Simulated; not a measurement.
# CH3AlOS: molecular dynamics, part 2 of 2

Aim: follow the molecule's vibrations and see whether its bonds hold. The start is relaxed first. Runs: 100 steps of 0.25 fs at constant energy, with velocities drawn for 700 K; 100 steps of 0.5 fs under a Langevin thermostat at 500 K; 40 steps of 2.5 fs under a Nosé-Hoover thermostat at 500 K. SMILES of the start: [OH][Al]1[CH2][S]1.

RKS revPBE-D4/6-31G*.

### Step 9. Frames and traces

The trajectory, every 6 steps (energies from step 0):

```
time (fs)  T (K)  potential energy change (meV/atom)
      0.0    429                                 0.0
      3.0    727                                -9.3
      6.0    558                               -28.1
      9.0    366                                -6.5
     12.0    266                                 5.5
     15.0    400                               -14.0
     18.0    462                               -13.3
     21.0    427                               -20.5
     24.0    437                               -19.2
     27.0    580                                -8.9
     30.0    629                                 2.4
     33.0    537                                14.4
     36.0    284                                33.4
     39.0    272                                34.3
     42.0    443                                16.5
     45.0    366                                28.4
     48.0    540                                11.9
     50.0    607                                23.7
```

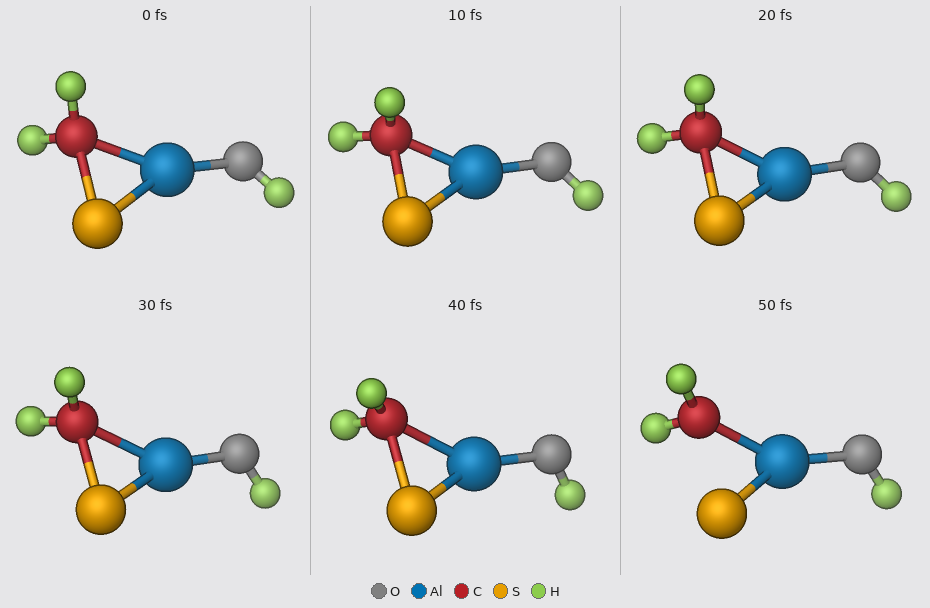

Six frames of the run, seen from a chosen angle. Sticks join atoms within a bonding distance in each frame.

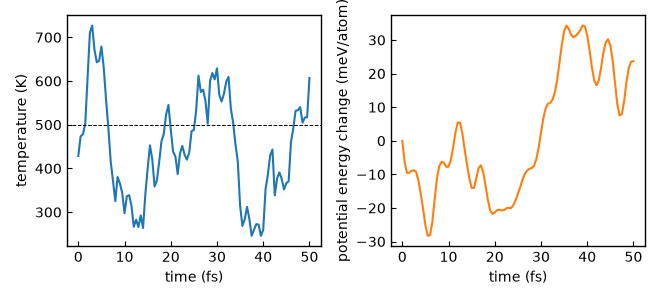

Traces against time; each panel has its own scale. The dashed line is the set temperature.

### Step 10. Snapshots as a file

Positions (Å) and forces (eV/Å):

```xyz
7
time_fs=6.0 T=558 dE=-0.1966
O    -1.789    1.355   -0.579    0.600   -0.423    0.193
Al   -0.545    0.166   -0.268   -1.333    0.486   -0.513
C     1.076   -0.213    0.563    1.599    0.106   -0.635
S     0.370   -1.794   -0.378   -0.442    0.046   -0.004
H    -2.594    1.120   -1.069   -0.120   -0.117   -0.115
H     1.261   -0.391    1.610    0.004   -0.221    0.692
H     2.031    0.028    0.041   -0.308    0.123    0.384
7
time_fs=12.5 T=283 dE=0.0377
O    -1.769    1.329   -0.559   -1.729   -0.616   -0.849
Al   -0.547    0.123   -0.255   -1.992    0.877   -0.761
C     1.094   -0.178    0.526    1.701   -0.561   -0.222
S     0.378   -1.794   -0.385   -0.621   -0.553    0.030
H    -2.692    1.172   -0.999    2.260    0.130    0.996
H     1.303   -0.381    1.586    0.229    0.068   -0.147
H     1.973   -0.066   -0.142    0.153    0.655    0.952
7
time_fs=19.0 T=524 dE=-0.1449
O    -1.780    1.327   -0.552    1.117   -0.549    0.388
Al   -0.552    0.101   -0.243   -1.879    1.775   -0.366
C     1.164   -0.183    0.476    0.046   -0.458    1.097
S     0.373   -1.769   -0.405    0.215   -0.903   -0.260
H    -2.696    1.230   -0.838   -0.236   -0.314   -0.152
H     1.332   -0.455    1.551    0.152    0.389   -0.723
H     2.049    0.124   -0.069    0.584    0.061    0.015
7
time_fs=25.0 T=488 dE=-0.1105
O    -1.770    1.304   -0.559    0.301    0.253    0.125
Al   -0.588    0.117   -0.242    0.646    0.686    0.478
C     1.224   -0.218    0.452   -0.797    0.538    0.301
S     0.373   -1.740   -0.424    0.440   -0.974   -0.277
H    -2.711    1.178   -0.702   -0.525   -0.197   -0.162
H     1.493   -0.436    1.484   -0.448   -0.292    0.540
H     2.149    0.154    0.032    0.384   -0.015   -1.006
7
time_fs=31.0 T=553 dE=0.0673
O    -1.758    1.280   -0.589   -2.941    0.772   -0.191
Al   -0.612    0.139   -0.216    2.796   -0.681    0.637
C     1.282   -0.254    0.429    0.097    0.955   -1.751
S     0.361   -1.723   -0.440   -0.116   -1.091    0.106
H    -2.740    1.050   -0.570    1.426    0.396   -0.159
H     1.466   -0.369    1.483    0.042   -0.503    0.782
H     2.278   -0.104   -0.120   -1.305    0.153    0.576
7
time_fs=37.5 T=246 dE=0.2189
O    -1.760    1.268   -0.640   -1.642    0.486    0.090
Al   -0.599    0.133   -0.202    2.587   -0.075    0.212
C     1.354   -0.260    0.384   -1.532    0.175   -1.218
S     0.342   -1.726   -0.449   -0.368   -1.312    0.225
H    -2.705    1.017   -0.487    0.512    0.273   -0.260
H     1.414   -0.371    1.457    0.475   -0.421    0.536
H     2.297   -0.361   -0.179   -0.032    0.874    0.415
7
time_fs=44.0 T=376 dE=0.2051
O    -1.770    1.276   -0.667    1.642    0.354    0.173
Al   -0.557    0.142   -0.201    1.236    0.698   -0.209
C     1.359   -0.221    0.340   -1.944   -1.080    2.605
S     0.330   -1.742   -0.454   -0.078   -0.921   -0.093
H    -2.679    1.041   -0.590   -1.674   -0.413    0.038
H     1.448   -0.537    1.470   -0.165    0.738   -1.589
H     2.351   -0.336   -0.033    0.983    0.625   -0.925
7
time_fs=50.0 T=607 dE=0.1658
O    -1.738    1.279   -0.680   -1.297   -0.364    0.351
Al   -0.501    0.159   -0.198    0.270    0.832   -0.435
C     1.369   -0.187    0.338    0.840    0.232   -2.565
S     0.324   -1.763   -0.451    0.409   -0.434   -0.043
H    -2.728    1.071   -0.653    1.670    0.166   -0.061
H     1.440   -0.487    1.327    0.329   -0.479    2.544
H     2.474   -0.104   -0.071   -2.221    0.047    0.208
```

Reading of run 2. Against a set 500 K the second half averages 451 K with a spread of 122 K. No bond forms or breaks.

### Step 11. Run 3

40 steps of 2.5 fs under a Nosé-Hoover thermostat at 500 K, starting from the last frame of an earlier run, with new velocities.

The input, input.yaml:

```yaml
crystal:
  periodic: [false, false, false]
  atoms:
    - { symbol: O, position_ang: [-1.737901, 1.278597, -0.679689] }
    - { symbol: Al, position_ang: [-0.500792, 0.158644, -0.198321] }
    - { symbol: C, position_ang: [1.368664, -0.186903, 0.33755] }
    - { symbol: S, position_ang: [0.323607, -1.763035, -0.451114] }
    - { symbol: H, position_ang: [-2.727969, 1.07131, -0.653475] }
    - { symbol: H, position_ang: [1.439625, -0.487156, 1.326574] }
    - { symbol: H, position_ang: [2.473683, -0.103815, -0.070633] }
basis:
  gaussian: { orbitals: "6-31G*" }
hamiltonian:
  xc: revpbe
  dispersion: d4
md:
  timestep: 2.5
  n_steps: 40
  ensemble: nvt_nose_hoover
  temperature: 500.0
  initial_velocities: maxwell_boltzmann
  seed: 66003
  nose_hoover: { tau: 300.0, chain_length: 5 }
scf:
  lower_state_search: "off"
```

Launch:

```bash
$ dft run input.yaml --threads 1 --pin off --max-ram 2048MiB --backend cpu --events-out ev --progress --plain --runs-dir out
```

The log of the run, shortened:

```text
Warning: RAYON_NUM_THREADS=1 ignored (pool sized by the plan → 1); use --threads N
[...]
Functional definition: revPBE
[...]
848 factors; their error is unknown
[...]
mean field -20560.52488578 eV, -755.5853531280 hartree, gradient 1.3e-6 eV, S^2 0.000000; 0 other end points of the search recorded, 0 dependent functions left out
[...]
reference -20560.52493433 eV, -755.5853549124 hartree; 23, 23 occupied and 51, 51 virtual orbitals, 848 factors
md step     0: t =     0.00 fs  T =   500.0 K  F+E_penalty+E_count = -20560.91149856 eV  E_kin = 0.323150 eV  conserved = -20560.58834857 eV  (18 SCF iters)
[...]
md step    10: t =    25.00 fs  T = 332369.8 K  F+E_penalty+E_count = -20554.54253887 eV  E_kin = 214.810620 eV  conserved = -20304.21020888 eV  (33 SCF iters, 89 dispersion substeps)
[...]
md step    40: t =   100.00 fs  T = 14082.1 K  F+E_penalty+E_count = -20554.71794595 eV  E_kin = 9.101273 eV  conserved = -20304.34714093 eV  (25 SCF iters, 91 dispersion substeps)
Total energy: -20554.71801209 eV, -755.3719544560 hartree
Atom 0 at     1.154998     1.902032    -1.154850 Å, force     2.048296     3.450715    -0.713305 eV/Å
Atom 1 at     0.212825     0.677173    -0.923133 Å, force    -1.725698    -3.082984     0.605421 eV/Å
Atom 2 at     1.551847    -0.737465     0.483845 Å, force    -1.012183     0.496597     1.782091 eV/Å
Atom 3 at     0.190059    -1.430904    -0.351410 Å, force    -0.968531    -0.427430    -0.158627 eV/Å
Atom 4 at   -65.678684   -25.884049    20.976760 Å, force     0.000016     0.000007    -0.000003 eV/Å
Atom 5 at     1.420650    -0.370197     1.560558 Å, force     0.361862    -0.413382    -1.401055 eV/Å
Atom 6 at     2.490339    -1.043588     0.093905 Å, force     1.296238    -0.023524    -0.114523 eV/Å
Dipole moment:     4.519929     1.401642    -1.349455 e Å
Checks for a lower state left out: stability, starts, cluster_reference, orbital_swaps, neighbouring_geometries, increment
```

Run time: 62 s. Hardware: 1 thread of Arm Neoverse V2, shared host; peak memory 0.12 GiB.

### Step 12. Frames and traces

One step in 3; energies are changes from step 0:

```
time (fs)   T (K)  potential energy change (meV/atom)  conserved energy change (meV/atom)
      0.0     500                                 0.0                                0.00
      7.5     674                               -19.6                               -3.54
     15.0     421                               243.2                              235.95
     22.5  376952                               890.0                            36614.87
     30.0  215716                               905.9                            36614.89
     37.5  126826                              1037.6                            36618.78
     45.0   85075                              1085.0                            36608.56
     52.5   61241                              1034.5                            36611.97
     60.0   46473                               933.0                            36605.10
     67.5   34599                              1032.0                            36614.67
     75.0   27945                               909.2                            36603.82
     82.5   21628                               967.8                            36610.66
     90.0   17718                               942.6                            36611.44
     97.5   15261                               856.6                            36601.16
    100.0   14082                               884.8                            36605.89
```

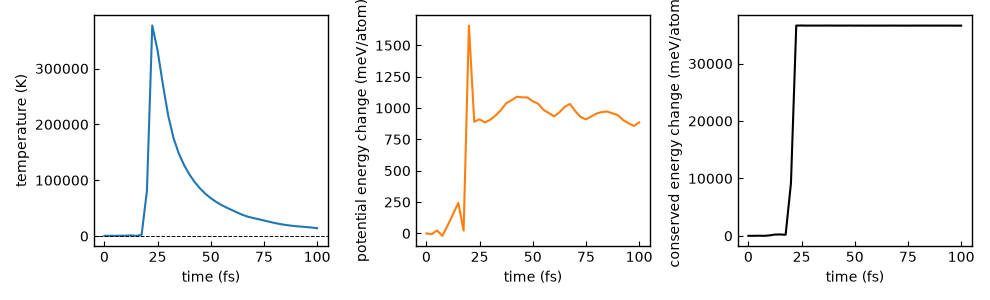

Traces against time; each panel has its own scale. The dashed line is the set temperature.

Bonds that form or break, judged by distance (formed within 1.15 times the sum of covalent radii and held on average over 10 fs, broken when stretched by half; pairs already stretched at the start don't count as bonds):

```
time (fs)   bond   event
     22.5  O1–H5  breaks
```

On run 3: The run blows up, reaching 376952 K, so it describes no real motion.

### Step 13. Results

What follows sums up all 2 parts.

```
                                     quantity                                     value
                      relaxation of the start                  12 moves, 0.292 eV lower
                                run 1: length                      100 steps of 0.25 fs
      run 1: temperature, first and last step                             700 and 247 K
              run 1: temperature, second half             mean 334 K, from 247 to 418 K
         run 1: potential energy, second half   +34 meV/atom from this run's first step
    run 1: largest change of the total energy                             0.10 meV/atom
                run 1: bonds formed or broken                                         0
                                run 2: length                       100 steps of 0.5 fs
      run 2: temperature, first and last step                             429 and 607 K
              run 2: temperature, second half             mean 451 K, from 246 to 629 K
         run 2: potential energy, second half   +16 meV/atom from this run's first step
                run 2: bonds formed or broken                                         0
                                run 3: length                        40 steps of 2.5 fs
      run 3: temperature, first and last step                           500 and 14082 K
              run 3: temperature, second half       mean 32231 K, from 14082 to 67865 K
         run 3: potential energy, second half  +954 meV/atom from this run's first step
run 3: largest change of the conserved energy                         36625.45 meV/atom
                run 3: bonds formed or broken                                         1
```

What this shows: Mean temperatures of the second halves: 334 K, 451 K, none that means anything (unstable run). Bonds changed in run 3 (an artefact of the unstable or too long step). 100 fs on 7 atoms is far too short and small for converged averages. The nuclei move classically, without zero-point motion, which matters most for hydrogen.
